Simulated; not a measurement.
Run report: CH₂NOSn (charge +1), single-point calculation

The run: single-point calculation of CH₂NOSn, charge +1. Method and program: HF/def2-SVP, RHF, core potentials def2-SVP.

The geometry was optimised with PBE0/def2-SVP.

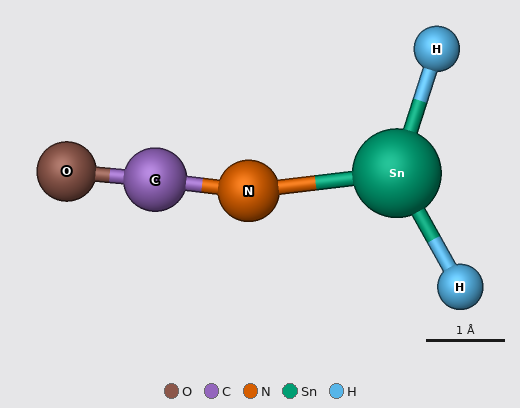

Fig. 1: The input geometry (ball-and-stick view, seen on its broad side). Sticks mark near contacts. Bond lengths as drawn: C–N 1.22 Å, C–O 1.15 Å, H–Sn 1.68 to 1.69 Å and N–Sn 1.93 Å.

The input:
```yaml
crystal:
  periodic: [false, false, false]
  atoms:
    - {symbol: O, position_ang: [1.656542, -2.047355, 1.331812]}
    - {symbol: C, position_ang: [1.055982, -1.268179, 0.735445]}
    - {symbol: N, position_ang: [0.438058, -0.451033, 0.076420]}
    - {symbol: Sn, position_ang: [-0.760685, 0.917532, -0.572713]}
    - {symbol: H, position_ang: [-0.528604, 1.253747, -2.207201]}
    - {symbol: H, position_ang: [-1.819193, 1.531388, 0.589937]}
basis:
  gaussian:
    orbitals: def2-SVP
hamiltonian:
  xc: hf
total_charge: 1
```

Run on 1 thread of Arm Neoverse V1, 24 GiB of memory available, shared host.

Command:
```bash
dft run molecule.yaml --threads 1 --pin off --max-ram 3480MiB --events-out events.jsonl --progress --plain --runs-dir runs
```

Output:
```
Functional definition: HF
  name "HF"
  exchange = exact_x
  correlation = 0
858 factors; integrals over basis functions are off by at most 5.7e-4 eV
mean field evaluation 1: about -10369.3211 eV, gradient 5.1e1 eV
mean field evaluation 2: about -10369.3329 eV, gradient 5.1e1 eV
mean field evaluation 4: about -10375.0740 eV, gradient 3.8e0 eV
mean field evaluation 8: about -10375.1204 eV, gradient 4.0e-1 eV
mean field -10375.12093718 eV, -381.2786619317 hartree, gradient 1.5e-5 eV, S^2 0.000000; 0 other end points of the search recorded, 0 dependent functions left out
reference -10375.12093718 eV, -381.2786619317 hartree; 22, 22 occupied and 56, 56 virtual orbitals, 858 factors
Total energy: -10375.12093718 eV, -381.2786619317 hartree
```

Key numbers:

- outcome: converged
- total energy: −381.278662 hartree
- basis functions: 78
- SCF solution under orbital rotations: stable
- wall time: 0.93 s
- peak memory: 0.12 GiB
